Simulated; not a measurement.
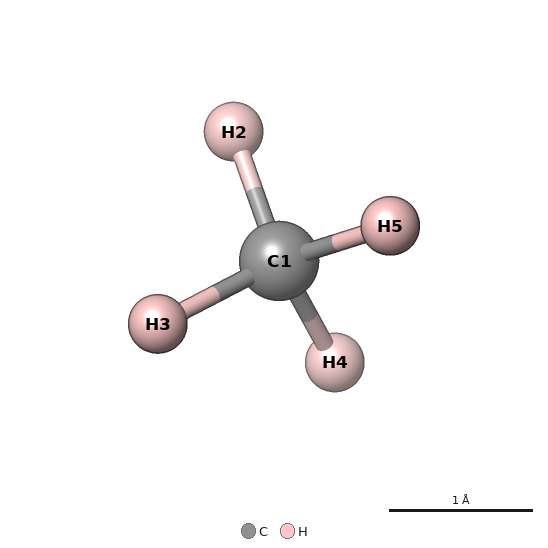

Orthographic view. Depth is shown by fading: the farther an atom, the more it takes the colour of the background. Computed geometry: PBE0-D4/def2-TZVP optimisation.

List all interatomic distances (Å) as a matrix.

```
atom    C1    H2    H3    H4    H5
  C1  0.00                        
  H2  1.09  0.00                  
  H3  1.09  1.78  0.00            
  H4  1.09  1.78  1.78  0.00      
  H5  1.09  1.78  1.78  1.78  0.00
```

Cost: the PBE0-D4/def2-TZVP relaxation behind this (5 atoms in its input) took 0.6 s (wall time) on 4 threads of Arm Neoverse V2. The host was shared with other jobs. The program was a development build.
